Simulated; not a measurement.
## Run report: TiO2, single-point calculation

- system: TiO2 (slab, 6 atoms in the cell)
- method: DFT PBE+D3(BJ), scalar-relativistic, plane waves, PAW, PAW set soft_1, no spin polarisation

Figures and captions count atoms from 1; the log counts them from 0 in places.

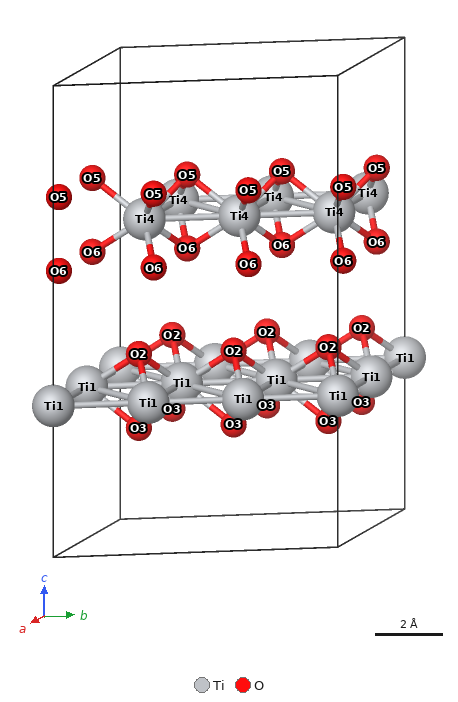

The structure (ball-and-stick view of the 2 × 3 repeat of the cell, with the vacuum cut short, seen slightly off an axis; atoms are numbered from 1 in the order of the input). Near neighbours in the crystal (not all of them lie inside the picture): Ti has 6 O at 2.00 Å and 6 Ti at 2.87 Å; O has 3 Ti at 2.00 Å.

## The input
```yaml
crystal:
  lattice:
    - [2.8697747054, 0.0, 0.0]
    - [-1.4348873527, 2.485297798, 0.0]
    - [0.0, 0.0, 22.0087358592]
  atoms:
    - { symbol: Ti, position: [0.0, 0.0, 0.2556795629] }
    - { symbol: O, position: [0.3333333333, 0.6666666667, 0.3068948609] }
    - { symbol: O, position: [0.3333333333, 0.6666666667, 0.204464265] }
    - { symbol: Ti, position: [1.1666666667, 1.6666666667, 0.4898760185] }
    - { symbol: O, position: [0.8333333333, 1.0, 0.5410913164] }
    - { symbol: O, position: [0.8333333333, 1.0, 0.4386607205] }
basis:
  ecutwfc: 420
kpoints:
  mp_grid: { grid: [9, 9, 1] }
hamiltonian:
  xc: pbe
  pseudopotentials: { kind: paw, paw: { folder: soft_1 } }
  dispersion: d3bj
scf:
  occupations: { method: gaussian, width: 0.05 }
output:
  forces: true
  eigenvalues: true
efield:
  axis: 3
  dipole_correction: true
  ramp_width: 0.04
```

Run on 1 thread of AMD EPYC (Zen 5), 32 GiB of memory available, shared host.

Command:
```bash
dft run input.yaml --threads 1 --pin off --max-ram 3072MiB --backend cpu --events-out ev --progress --plain --runs-dir out
```

## What the program printed
```
Engine: dft, x86_64-unknown-linux-gnu
Pseudopotentials: kind: paw
Pseudopotential: Ti, paw, valence charge 12, recommended cutoff 420 eV (normal), [file]
Pseudopotential: O, paw, valence charge 6, recommended cutoff 420 eV (normal), [file]
Functional definition: PBE
  parameter kappa = 0.804
  parameter beta = 0.06672455060314922
  exchange = pbe_x(kappa = kappa, mu = beta*pi^2/3)
  correlation = pbe_c(beta = beta)
Crystal: 6 atoms, lattice volume = 156.972 Å³
Basis set: ecut = 420 eV, 3085 PW (Γ), exchange–correlation on 40×40×300 points (8 copies of the dense FFT grid, shifted against one another)
Bands: 30, of which v1, the nominal top of the filled ones, is band 24 counted from 1 (23 counted from 0)
Symmetry: 1 space group operations
k-points: 41 of 81 (time reversal used)
Non-local potential: Ti, projectors of the file, l = 0: 3, l = 1: 2, l = 2: 3, l = 3: 1
Non-local potential: O, projectors of the file, l = 0: 2, l = 1: 2, l = 2: 1
PAW form: soft (Blöchl's): semilocal exchange-correlation on the pseudo side does not see the compensation charge
PAW one-centre angular grid: Ti, 590 points (default); XC on 64 Gauss nodes
PAW one-centre angular grid: O, 110 points (default); XC on 64 Gauss nodes
Initial density: superposition of atomic densities (neutral atoms: chi_scale 0, normalization atom)
Initial wavefunctions: pseudopotential atomic-orbital guess
Functional: x = pbe(κ = 0.804, μ = 0.2195149727645171), c = pbe(β = 0.06672455060314922)
SCF iter   1: F=—  HF=-7283.128173 eV  |F-HF|=—  |Δ(HF+E_count)|=         —  Δρ=1.48e-1  dr2=3.83e1  ethr=3.10e-3  p=-0.000 e·Å  D=-1.22e-7 V/Å  ΔV_dip=0.00 eV  dr2_dipole=1.47e-9  V_vac-E_F(+/−)=9.84/9.84 eV  ⟨swp⟩=6.7  Hψ=5993  notcnv=0
efield: sawtooth ramp at fractional position 0.8528 (placed from the atoms, in the widest stretch of the axis that holds none; the zero of the levels goes with the place), width 0.0400; the density the first Hamiltonian is built on has a dipole p = -0.000 e·Å; the dipole correction subtracts the counter field D = -1.22e-7 V/Å, which shifts the + side's vacuum level by +0.00 eV against the − side's; the planar-averaged density in the ramp window peaks in size at 1.8e-6 e/Å³
preconditioner: auto → none  [insulator: Δε(μ)=4.497 eV  Ē_g=12.371 eV  σ=0.050 eV  W_gap=1.00  n_scr=14 (ndim 8)  ℏωp=16.8 eV  f_vac=0.534  D(μ)=0.00/eV (n_scr^D=0)  ε∞_Penn≈2.8]
SCF iter   2: F=—  HF=-7305.960921 eV  |F-HF|=—  |Δ(HF+E_count)|=    2.28e1  Δρ=4.51e-1  dr2=4.15e2  ethr=3.10e-3  p=-0.000 e·Å  D=-2.92e-5 V/Å  ΔV_dip=0.00 eV  dr2_dipole=7.44e-6  V_vac-E_F(+/−)=9.95/9.95 eV  ⟨swp⟩=6.2  Hψ=4565  notcnv=0  defer=79  recentre
preconditioner: auto → LDOS  [metal: Δε(μ)=0.006 eV  Ē_g=7.754 eV  σ=0.050 eV  W_gap=0.07  n_scr=14 (ndim 8)  ℏωp=16.8 eV  f_vac=0.547  D(μ)=4.42/eV (n_scr^D=14)  β→1.0]
SCF iter   3: F=—  HF=-7277.973256 eV  |F-HF|=—  |Δ(HF+E_count)|=    2.80e1  Δρ=9.12e-2  dr2=1.58e1  ethr=3.10e-3  p=0.000 e·Å  D=4.97e-4 V/Å  ΔV_dip=-0.01 eV  dr2_dipole=2.13e-6  V_vac-E_F(+/−)=8.65/8.66 eV  ⟨swp⟩=5.2  Hψ=4319  notcnv=0  defer=70
SCF iter   4: F=—  HF=-7275.161598 eV  |F-HF|=—  |Δ(HF+E_count)|=    2.81e0  Δρ=2.47e-2  dr2=1.28e0  ethr=3.10e-3  p=-0.001 e·Å  D=-1.19e-3 V/Å  ΔV_dip=0.03 eV  dr2_dipole=4.52e-5  V_vac-E_F(+/−)=7.65/7.62 eV  ⟨swp⟩=4.0  Hψ=3216  notcnv=0  defer=75
SCF iter   5: F=—  HF=-7274.981245 eV  |F-HF|=—  |Δ(HF+E_count)|=   1.80e-1  Δρ=9.14e-3  dr2=1.96e-1  ethr=2.67e-3  p=0.009 e·Å  D=1.08e-2 V/Å  ΔV_dip=-0.24 eV  dr2_dipole=4.99e-3  V_vac-E_F(+/−)=7.60/7.83 eV  ⟨swp⟩=2.7  Hψ=1929  notcnv=0  defer=79
SCF iter   6: F=—  HF=-7274.973892 eV  |F-HF|=—  |Δ(HF+E_count)|=   7.35e-3  Δρ=7.46e-3  dr2=1.67e-1  ethr=4.09e-4  p=-0.006 e·Å  D=-6.54e-3 V/Å  ΔV_dip=0.14 eV  dr2_dipole=6.11e-3  V_vac-E_F(+/−)=7.98/7.83 eV  ⟨swp⟩=3.4  Hψ=1940  notcnv=0  defer=83
SCF iter   7: F=—  HF=-7274.955370 eV  |F-HF|=—  |Δ(HF+E_count)|=   1.85e-2  Δρ=1.59e-3  dr2=4.41e-3  ethr=3.48e-4  p=0.002 e·Å  D=2.87e-3 V/Å  ΔV_dip=-0.06 eV  dr2_dipole=6.04e-5  V_vac-E_F(+/−)=7.80/7.86 eV  ⟨swp⟩=3.6  Hψ=1945  notcnv=0  defer=78
SCF iter   8: F=—  HF=-7274.955017 eV  |F-HF|=—  |Δ(HF+E_count)|=   3.54e-4  Δρ=5.82e-4  dr2=6.96e-4  ethr=9.18e-6  p=0.001 e·Å  D=1.71e-3 V/Å  ΔV_dip=-0.04 eV  dr2_dipole=5.05e-5  V_vac-E_F(+/−)=7.84/7.88 eV  ⟨swp⟩=3.2  Hψ=2632  notcnv=0  defer=73
SCF iter   9: F=—  HF=-7274.954989 eV  |F-HF|=—  |Δ(HF+E_count)|=   2.71e-5  Δρ=3.92e-4  dr2=2.60e-4  ethr=1.45e-6  p=0.001 e·Å  D=1.50e-3 V/Å  ΔV_dip=-0.03 eV  dr2_dipole=6.10e-7  V_vac-E_F(+/−)=7.84/7.87 eV  ⟨swp⟩=2.3  Hψ=1802  notcnv=0  defer=73
SCF iter  10: F=—  HF=-7274.954963 eV  |F-HF|=—  |Δ(HF+E_count)|=   2.68e-5  Δρ=9.73e-5  dr2=2.80e-5  ethr=5.42e-7  p=0.001 e·Å  D=1.35e-3 V/Å  ΔV_dip=-0.03 eV  dr2_dipole=5.40e-6  V_vac-E_F(+/−)=7.84/7.87 eV  ⟨swp⟩=2.1  Hψ=1688  notcnv=0  defer=73
SCF iter  11: F=—  HF=-7274.954919 eV  |F-HF|=—  |Δ(HF+E_count)|=   4.35e-5  Δρ=6.54e-5  dr2=2.06e-5  ethr=5.84e-8  p=0.001 e·Å  D=1.04e-3 V/Å  ΔV_dip=-0.02 eV  dr2_dipole=9.15e-6  V_vac-E_F(+/−)=7.85/7.87 eV  ⟨swp⟩=2.1  Hψ=1781  notcnv=0  defer=73
SCF iter  12: F=—  HF=-7274.954916 eV  |F-HF|=—  |Δ(HF+E_count)|=   2.99e-6  Δρ=5.88e-5  dr2=1.25e-5  ethr=4.30e-8  p=0.000 e·Å  D=5.61e-4 V/Å  ΔV_dip=-0.01 eV  dr2_dipole=3.45e-7  V_vac-E_F(+/−)=7.85/7.86 eV  ⟨swp⟩=2.1  Hψ=1621  notcnv=0  defer=73
SCF iter  13: F=—  HF=-7274.954913 eV  |F-HF|=—  |Δ(HF+E_count)|=   3.10e-6  Δρ=2.17e-5  dr2=8.78e-7  ethr=2.61e-8  p=0.000 e·Å  D=1.93e-4 V/Å  ΔV_dip=-0.00 eV  dr2_dipole=2.47e-7  V_vac-E_F(+/−)=7.85/7.86 eV  ⟨swp⟩=2.0  Hψ=1627  notcnv=0  defer=74
SCF iter  14: F=-7274.954914 eV  HF=-7274.954913 eV  |F-HF|=1.84e-7  |Δ(HF+E_count)|=   3.63e-7  Δρ=8.27e-6  dr2=5.88e-8  ethr=2.08e-10  p=0.000 e·Å  D=4.85e-5 V/Å  ΔV_dip=-0.00 eV  dr2_dipole=1.12e-8  V_vac-E_F(+/−)=7.86/7.86 eV  ⟨swp⟩=12.9  Hψ=7885  notcnv=0
SCF 1 converged in 14 iterations: F = -7274.954914 eV  dr2 = 5.88e-8
  greatest PAW one-centre occupation: 0.999 electrons in one spin orbital (limit 2), on the Ti atom at site 0 (counted from 0), in its partial waves of l = 0
```

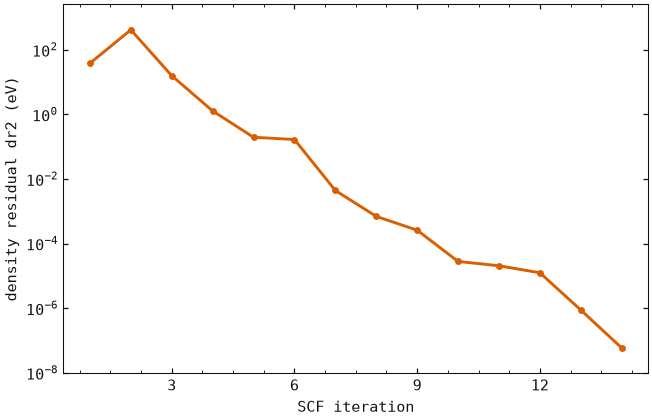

Convergence of the self-consistent field: density residual dr2 against the SCF iteration. The residual comes down, with one marked jump up, by a factor of about 10, at step 2.

```
SCF converged after 14 iterations
Free energy (F): -7274.954914 eV
Harris-Foulkes:  -7274.954913 eV  (|F-HF|=1.84e-7)
Internal energy: -7274.954914 eV  (E = F + TS)
E sigma→0 (E₀):  -7274.954914 eV
Fermi energy:    -0.949173 eV
Dipole field:    D = -0.000112 V/Å  (p = -0.000098 e·Å, saw-weighted, corrected)
Work function:   Φ+ = 7.8578 eV   Φ− = 7.8553 eV
Levels:          The Fermi level and band energies are counted from a zero that moves with the ramp; work functions are not
--- Per-component energies (eV) ---
  E_band       = -894.268085
  E_kinetic    = 1231.322558
  E_local      = -39174.760903  (includes V_loc(G=0)·N_el)
  E_nonlocal   = 325.018852
  E_hartree    = 18947.335449
  E_xc         = -519.904966
  E_vxc        = -657.869674  (∫ρ·V_xc dr)
  E_paw        = -2729.666640  (= ΣΔE_a)
  E_vpaw       = -512.665033  (= ΣTr[D̂ρ^β])
  E_aug_tail   = 0.002884  (compensation charges beyond the density's cutoff)
  E_efield     = 0.000000  (sawtooth field / dipole correction)
  E_vefield    = 0.000000  (∫n·V_field dr)
  E_ewald      = 14646.727368
  E_disp       = -1.029516  (pairwise vdW)
  E_smearing   = -0.000000  (= −TS)
  E_closure    = -0.000000  (closes the sum)
  Σ components = -7274.954914   (vs F -7274.954914, Δ=0.00e0)
--- Forces (eV/Å), atoms counted from 1 ---
  atom   1  Ti    -0.00055568     0.00001733     0.07037369
  atom   2  O     -0.01999382    -0.00873140    -0.00663240
  atom   3  O      0.00612237     0.00212139     0.00683579
  atom   4  Ti     0.00055909    -0.00001514    -0.07073293
  atom   5  O     -0.00612872    -0.00212142    -0.00674008
  atom   6  O      0.01999885     0.00873248     0.00689635
  max |Σ_I F_I| component: 3.25e-6 eV/Å
--- Band table (eV; the first three rows and the last of 41) ---
  k-point 0: bands = ["-58.3233", "-58.3223", "-34.5324", "-34.5313", "-34.3029", "-34.3020", "-34.3019", "-34.3010", "-19.6057", "-19.5653", "-17.8004", "-17.7375", "-6.2792", "-5.9798", "-4.5439", "-4.5409", "-4.5388", "-4.5347", "-3.2108", "-3.2040", "-3.2029", "-3.1947", "-2.1664", "-1.6133", "1.4726", "1.5959", "2.6208", "2.6210", "2.6261", "2.6291"]
  k-point 1: bands = ["-58.3106", "-58.3096", "-34.5108", "-34.5097", "-34.3938", "-34.3927", "-34.3204", "-34.3194", "-19.4725", "-19.4335", "-17.8136", "-17.7550", "-6.1287", "-5.8336", "-4.8046", "-4.7939", "-4.3899", "-4.3858", "-3.5300", "-3.4711", "-3.3906", "-3.3832", "-1.9693", "-1.5342", "1.1258", "1.1504", "2.5263", "2.5597", "2.5851", "2.5930"]
  k-point 2: bands = ["-58.2783", "-58.2773", "-34.6198", "-34.6188", "-34.4558", "-34.4547", "-34.3650", "-34.3640", "-19.1409", "-19.1068", "-17.8470", "-17.7998", "-5.9704", "-5.7607", "-5.0800", "-4.9944", "-4.1063", "-4.0195", "-4.0005", "-3.9933", "-3.8048", "-3.7957", "-1.8305", "-1.5469", "0.3651", "0.4005", "2.4654", "2.4738", "2.5831", "2.6642"]
  k-point 40: bands = ["-58.2228", "-58.2218", "-34.9491", "-34.9481", "-34.4830", "-34.4820", "-34.3606", "-34.3596", "-18.5898", "-18.5730", "-17.8971", "-17.8759", "-6.1076", "-6.0089", "-5.2401", "-5.2296", "-4.7517", "-4.6859", "-4.0209", "-3.9648", "-3.5123", "-3.4790", "-1.9076", "-1.7387", "-0.2549", "-0.2136", "2.2347", "2.2375", "2.7013", "2.7384"]
```

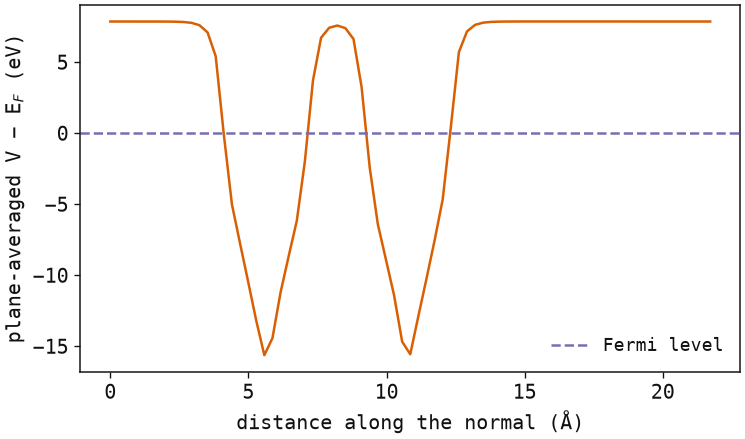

Plane average of the electrostatic potential energy of an electron across the cell, from the Fermi level. The vacuum level lies 7.86 eV above the Fermi level.

## Summary

- outcome: converged
- electrons treated: 48
- free energy: −7274.9549 eV
- work function, top face: 7.86 eV
- work function, bottom face: 7.86 eV
- Fermi energy: −0.949 eV
- gap on the k-point mesh: 1.08 eV
- work function (upper face): 7.86 eV
- largest force (length of the vector): 0.071 eV/Å
- wall time: 16 s
- peak memory: 0.49 GiB
